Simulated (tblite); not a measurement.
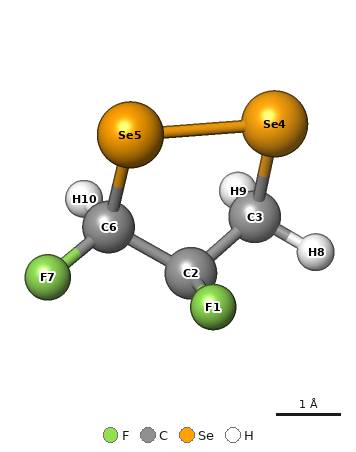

This is the input geometry for a relaxation of C$_{3}$H$_{3}$F$_{2}$Se$_{2}$ (multiplicity 2). Style: ball-and-stick. Shown at a tilt.

Computed with GFN2-xTB geometry optimisation, gas phase (tblite).

```xyz
10

F     0.0702   -0.7604   -1.6760
C     0.0108   -0.7838   -0.3173
C    -1.2340   -0.2328    0.2834
Se   -1.3563    1.6448   -0.3356
Se    1.0515    1.7985   -0.3850
C     1.2075   -0.0595    0.2291
F     2.3860   -0.5351   -0.3179
H    -2.0867   -0.7387   -0.2244
H    -1.3007   -0.2708    1.3743
H     1.2607   -0.0575    1.3469
```

**Where does the relaxation end?**

After 59 geometry steps the energy has fallen by 1.378 eV. Se5 moves most after the best rigid fit: 1.38 Å. Largest moves by element: Se 1.38 Å, F 0.55 Å, C 0.55 Å, H 0.34 Å. Some distances before and after: Se5–F7 2.689 → 4.476 Å, Se5–C6 1.963 → 3.574 Å, C2–Se5 2.785 → 3.558 Å, Se4–Se5 2.413 → 2.198 Å. Bonds break, among them: Se5–C6 (1.96 → 3.57 Å). Among the angles between lasting bonds that change: C3–C2–C6 109.9° → 125.2°, F1–C2–C6 108.7° → 120.8°, C3–Se4–Se5 90.3° → 102.0°. Among other motions, groups turn about C3–Se4 by about 35°.

Step by step:

| step | E − E(0), eV |
| --- | --- |
| 0 | 0.0000 |
| 1 | -0.1602 |
| 2 | -0.3272 |
| 3 | -0.4215 |
| 4 | -0.7630 |
| 5 | -0.8700 |
| 6 | -0.9957 |
| 7 | -1.0060 |
| 8 | -1.0322 |
| 9 | -1.0444 |
| 10 | -1.0607 |
| 13 | -1.1003 |
| 15 | -1.1485 |
| 18 | -1.2553 |
| 20 | -1.2795 |
| 23 | -1.3031 |
| 25 | -1.3210 |
| 28 | -1.3372 |
| 31 | -1.3456 |
| 33 | -1.3475 |
| 36 | -1.3499 |
| 38 | -1.3521 |
| 41 | -1.3549 |
| 44 | -1.3635 |
| 46 | -1.3694 |
| 49 | -1.3747 |
| 51 | -1.3770 |
| 54 | -1.3779 |
| 56 | -1.3781 |
| 59 | -1.3782 |

Final geometry:

```xyz
10

F     0.0067   -1.2272   -1.5926
C     0.1281   -0.6754   -0.3687
C    -1.1262   -0.1222    0.1630
Se   -1.4410    1.7528   -0.5787
Se    0.3217    2.8378    0.1613
C     1.3151   -0.5943    0.2275
F     2.4330   -1.0804   -0.3141
H    -1.9844   -0.7030   -0.1690
H    -1.1083   -0.0245    1.2460
H     1.4643   -0.1589    1.2027
```

After the run, drawn alike:

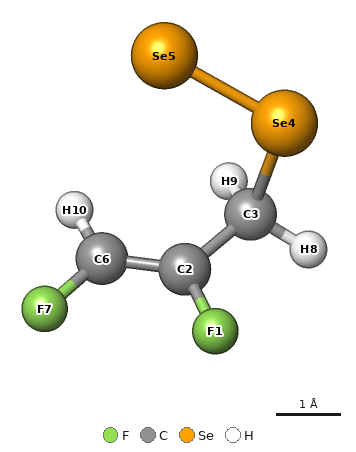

The GFN2-xTB geometry optimisation behind this (10 atoms in its input) needed 0.29 s on one thread of Arm Neoverse V2, with a peak memory of 0.18 GiB. The host was shared, so the time is rough.
